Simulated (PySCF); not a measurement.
**wB97X/aug-cc-pVTZ run of CN− (SMILES [C-]#N)**

Aim: the vertical singlet–triplet gap of CN− at wB97X/aug-cc-pVTZ, from 2 runs. 

Program for the calculation: PySCF 2.14.0.

5 further runs of the same task are left out: 5 set aside as unsound or not needed.

## Step 1: The molecule

CN−: 2 atoms, total charge -1, spin state singlet. As SMILES, `[C-]#N`. Geometry: relaxed at PBE0-D4/def2-TZVPD.

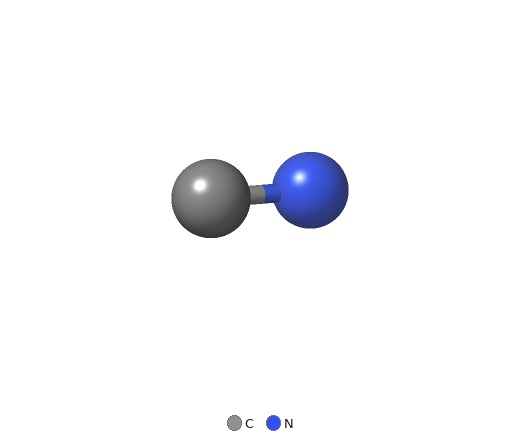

The structure, seen from a chosen angle (carbon grey, nitrogen blue).

## Step 2: A single-point energy at wB97X/aug-cc-pVTZ

Contents of run.py:

```python
from pyscf import gto, dft

mol = gto.M(
    atom='''
C      0.499700    -0.161700     0.257300
N     -0.499700     0.161700    -0.257300
''',
    verbose=3,
    charge=-1,
    max_memory=1860,
    basis='aug-cc-pvtz',
)

calc0 = dft.RKS(mol)
calc0.xc = 'wb97x'
calc0.grids.level = 5
calc0.conv_tol = 1e-10
calc0.kernel()
if not calc0.converged:
    calc0 = calc0.newton().run(calc0.mo_coeff, calc0.mo_occ)

etot = calc0.e_tot
print(f'total energy: {etot:.8f} hartree')
```

On the command line:

```console
$ OMP_NUM_THREADS=1 python run.py
```

Log:

```text
converged SCF energy = -92.8633636040612
total energy: -92.86336360 hartree
```

Run time: 7.8 s. Hardware: 1 thread of Arm Neoverse V2, shared host; peak memory 0.42 GiB.

## Step 3: The triplet

Contents of mol.xyz:

```xyz
2

C      0.499700    -0.161700     0.257300
N     -0.499700     0.161700    -0.257300
```

Contents of calc.py:

```python
from pyscf import gto, dft

molecule = gto.Mole()
molecule.atom = 'mol.xyz'
molecule.spin = 2
molecule.verbose = 3
molecule.charge = -1
molecule.basis = 'aug-cc-pvtz'
molecule.max_memory = 1860
molecule.build()

mf = dft.UKS(molecule)
mf.xc = 'wb97x'
mf.grids.level = 5
mf.conv_tol = 1e-10
mf.kernel()
if not mf.converged:
    mf = mf.newton().run(mf.mo_coeff, mf.mo_occ)

energy = mf.e_tot
print(f'total energy: {energy:.8f} hartree')
```

On the command line:

```console
$ OMP_NUM_THREADS=1 python calc.py
```

Log:

```text
WARN: HOMO 0.030242104600964 >= LUMO -0.312173055368168

WARN: HOMO 0.0628466373723544 >= LUMO 0.0617264016844921

WARN: HOMO 0.0630525959397783 >= LUMO 0.0588332367900879

WARN: HOMO 0.0629075179798022 >= LUMO 0.0584517015239925

WARN: HOMO 0.0629549831966916 >= LUMO 0.0583793679374018

WARN: HOMO 0.0629335596991414 >= LUMO 0.0582355282659286

WARN: HOMO 0.0629478759848876 >= LUMO 0.0582406269306457

WARN: HOMO 0.062938013415005 >= LUMO 0.058194936337669

WARN: HOMO 0.0629342472794061 >= LUMO 0.0581743308964757

WARN: HOMO 0.0629357873988372 >= LUMO 0.0581767172637946

WARN: HOMO 0.0629357900926912 >= LUMO 0.0581765295727443

converged SCF energy = -92.6495184717598  <S^2> = 2.0081899  2S+1 = 3.005455
total energy: -92.64951847 hartree
```

Wall time 18 s (1 thread of Arm Neoverse V2, shared host); peak memory 0.43 GiB.

## Step 4: Results

Level: wB97X/aug-cc-pVTZ.

| quantity | value |
| --- | --- |
| singlet: total energy | -92.86336 Eh |
| singlet: HOMO energy | -4.05 eV |
| singlet: LUMO energy | 5.99 eV |
| singlet: HOMO–LUMO gap (to an unbound level, set by the basis) | 10.04 eV |
| triplet: total energy | -92.64952 Eh |
| triplet: HOMO energy (highest over α and β) | 1.71 eV |
| triplet: ⟨S²⟩ | 2.008 |
| vertical energy of the triplet above the singlet | 5.819 eV |

At this shape the triplet lies 5.82 eV (561 kJ/mol) above the singlet. For an anion a state so high probably lies above electron detachment. The HOMO (triplet) lies at positive energy, 1.71 eV; only total energies tell whether the electron is bound.
